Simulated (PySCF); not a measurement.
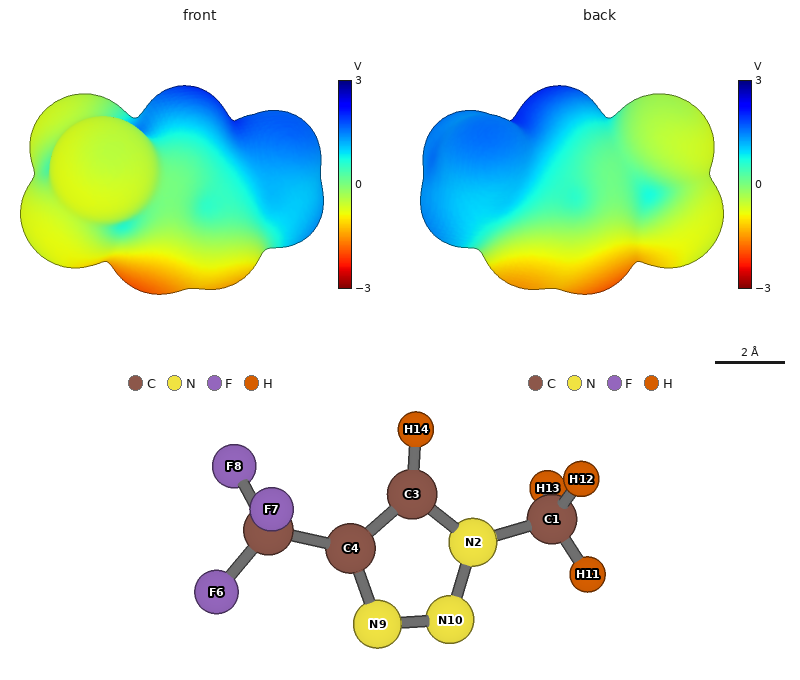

C4H4F3N3 (SMILES Cn1cc(C(F)(F)F)nn1). The molecular electrostatic potential painted on the density surface at 0.002 e/bohr³, seen from the front and from behind; the colour scale runs from red (negative) to blue (positive). The bare structure is drawn below in the same view.

Geometry: GFN2-xTB.

Level of theory: PBE0/pcSseg-1, SCF density, gas phase, non-relativistic in PySCF.

```xyz
14

C    -2.5001   -0.0697    0.0374
N    -1.0988   -0.1010   -0.2595
C    -0.0602    0.1425    0.5630
C     1.0483   -0.0395   -0.2432
C     2.4825    0.1118    0.1207
F     3.3170   -0.4211   -0.7672
F     2.8312    1.4070    0.2611
F     2.7489   -0.4657    1.3105
N     0.6168   -0.3732   -1.4774
N    -0.6550   -0.4067   -1.4713
H    -3.0371   -0.1580   -0.9047
H    -2.7629    0.8675    0.5275
H    -2.7709   -0.9030    0.6875
H    -0.1603    0.4088    1.5935
```

### Where is the surface potential most negative and most positive?

The most negative region (about −1.9 V, or −44 kcal/mol for a unit charge) lies over N9, the most positive (about +2.0 V, or +46 kcal/mol for a unit charge) over C1, C3 and H14. N9 is a likely acceptor of a hydrogen bond.

### What dipole moment does the calculation give?

Its dipole moment is 5.95 D.

Time and hardware: the PBE0/pcSseg-1 NMR shielding run behind this (14 atoms in its input) took 25 s on one thread of Intel Xeon 6975P-C, with a peak memory of 0.96 GiB. The host was shared, so the time is rough.
